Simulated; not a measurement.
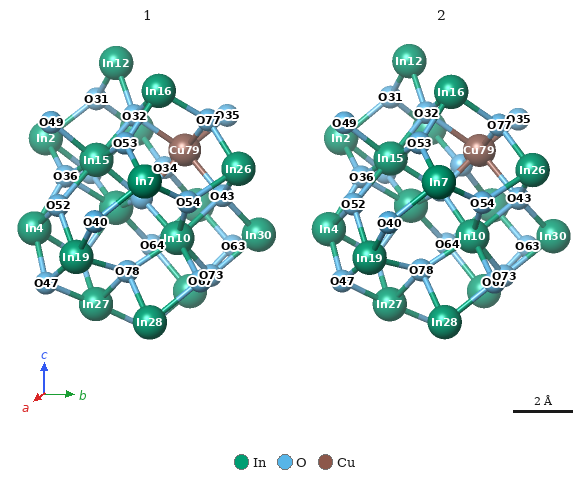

Two geometries of a defect cell of composition In30O48Cu (cell charge −1), drawn at one scale. One is the start of a relaxation, the other its converged end. A ball-and-stick model of the atoms within 5.0 Å of the atom that moves most (axes of the cell of the calculation (origin shifted)), seen slightly off an axis.

All numbers below come from DFT, PBEsol, PAW, plane waves. Settings: plane-wave cutoff 420 eV; k-point mesh 1 × 1 × 1; mesh shifted by (0.25, 0.25, 0.25); collinear spin; atoms relaxed in a fixed cell; force threshold 0.03 eV/Å; at most 80 steps.

Q: Which one is relaxed?

A: Structure 2 is the relaxed one. The energy falls by 1.751 eV per cell of the calculation in 11 accepted moves (15 points after the start). The largest force component goes from 1.5 to 0.014 eV/Å. The line search rejected the trial steps at points 6, 8, 10, 14 of the run. The largest move is that of an O atom, 0.32 Å along [−1 1 2]. Largest moves by element: O 0.32 Å, In 0.08 Å, Cu 0.08 Å. The cell doesn't change. Near-neighbour distances that change, for instance: Cu–O 2.282 → 1.996 Å, Cu–O 2.134 → 1.892 Å, Cu–O 2.204 → 2.003 Å, Cu–O 2.086 → 1.890 Å. Bond angles that change, for instance: In–O–Cu 97.2° → 107.3°, O–In–O 79.0° → 69.5°, O–In–O 98.9° → 106.1°. The program noted that the starting moments weren't kept.

Limits of the set-up: the cell is charged, on a uniform background, and energies carry no finite-size correction.

Cost: a run of the PBEsol relaxation behind this (79 atoms in its input) needed 21 s on one NVIDIA GB200 GPU, with 8 threads of Arm Neoverse V2. The command was `dft run in.yaml --threads 8 --pin off --max-ram 118750MiB --runs-dir r --events-out ev --progress --plain --backend cuda --devices 0, --max-vram 170GiB`. The host was shared, so the time is rough. The program was a development build.
